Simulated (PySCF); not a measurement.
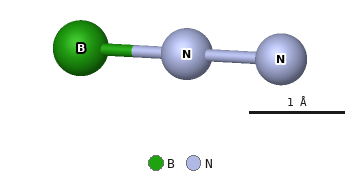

*The input geometry (ball-and-stick view, seen at a tilt).*

## Frequency calculation, with input and output: BN₂

System: BN₂, multiplicity 4.
Method: UKS-based PBE0, B def2-TZVP, N def2-TZVP; non-relativistic Hamiltonian; density fitting (PySCF 2.14.0).

Input
```python
from pyscf import gto, scf, dft
mol = gto.M(atom='''
B     -0.596621     0.000000    -1.225655
N     -0.021434     0.000000    -0.044031
N      0.490506    -0.000000     1.007658''',
    basis={'B': 'def2-TZVP', 'N': 'def2-TZVP'},
    charge=0, spin=3)
mf = dft.UKS(mol, xc='PBE0')
mf.grids.atom_grid = (75, 302)
aux = {'B': 'def2-universal-JKFIT', 'N': 'def2-universal-JKFIT'}
mf = mf.density_fit(auxbasis=aux)
mf.conv_tol = 1e-09
mf.diis_space = 10
mf.max_cycle = 60
mf.verbose = 4
mf.kernel()
```

The script is an equivalent of the set-up of the self-consistent field. The run itself was carried out by a driver, which started from the orbitals of the step before it where there was one and computed the further properties.

Launched with:
```bash
OMP_NUM_THREADS=2 python axn.py task.json out
```

The program's output
```
init E= -134.089182798359
  alpha nocc = 11  HOMO = -0.25436913312574  LUMO = 0.0667161183676705
  beta  nocc = 8  HOMO = -0.445869578922941  LUMO = -0.115717748566015
  HOMO = -0.254369133126  LUMO = -0.115717748566  gap/eV = 3.77290
cycle= 1 E= -134.089182798328  delta_E= 3.09e-11  |g|= 9.73e-06  |ddm|= 9.87e-06
  alpha nocc = 11  HOMO = -0.254367693963684  LUMO = 0.0667173351913935
  beta  nocc = 8  HOMO = -0.445864560406514  LUMO = -0.115720089856726
  HOMO = -0.254367693964  LUMO = -0.115720089857  gap/eV = 3.77279
Extra cycle  E= -134.08918279823  delta_E= 9.86e-11  |g|= 1.67e-05  |ddm|= 1.77e-05
converged SCF energy = -134.08918279823  <S^2> = 3.7928991  2S+1 = 4.0213924
```

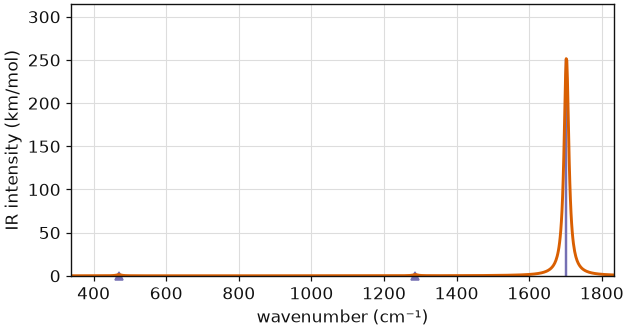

*Harmonic infrared spectrum, unscaled: sticks (degenerate modes added up, dark ones marked on the axis) with a Lorentzian envelope of 16 cm⁻¹ full width, scaled to the tallest stick.*

4 modes from 470 to 1703 cm⁻¹, none imaginary. The strongest line is at 1703 cm⁻¹ (251 km/mol). All modes, in cm⁻¹ (km/mol): 470 (0.7), 470 (0.7), 1286 (1.3), 1703 (251).

Results in brief

```csv
quantity,value
outcome,converged
total energy,−134.089183 hartree
⟨S²⟩,3.793
zero-point energy,0.008949 hartree
dipole moment,1.49 D
"wavenumbers, lowest and highest",470 and 1703 cm⁻¹
hardware,"2 threads of Arm Neoverse V1, 24 GiB of memory available, shared host"
wall time,19 s (CPU time 35 s)
peak memory,0.85 GiB
```
